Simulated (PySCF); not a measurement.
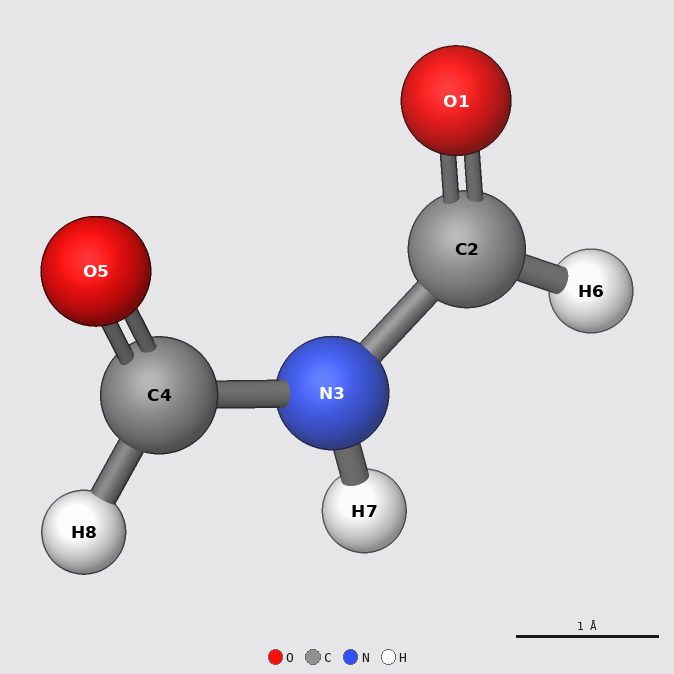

The atoms are numbered. The computed structure is the end point of a PBE0-D3(BJ)/def2-SVP optimisation. No frequency run is at hand to confirm it as a minimum.

Give these bond angles: C2–N3–C4, C2–N3–H7, O1–C2–N3, N3–C2–H6, O1–C2–H6.

```csv
angle,degrees
C2–N3–C4,127.8
C2–N3–H7,116.1
O1–C2–N3,126.3
N3–C2–H6,110.4
O1–C2–H6,123.3
```

Cost: the PBE0-D3(BJ)/def2-SVP geometry optimisation behind this (8 atoms in its input) needed 22 s of wall time on one thread (processor not recorded).
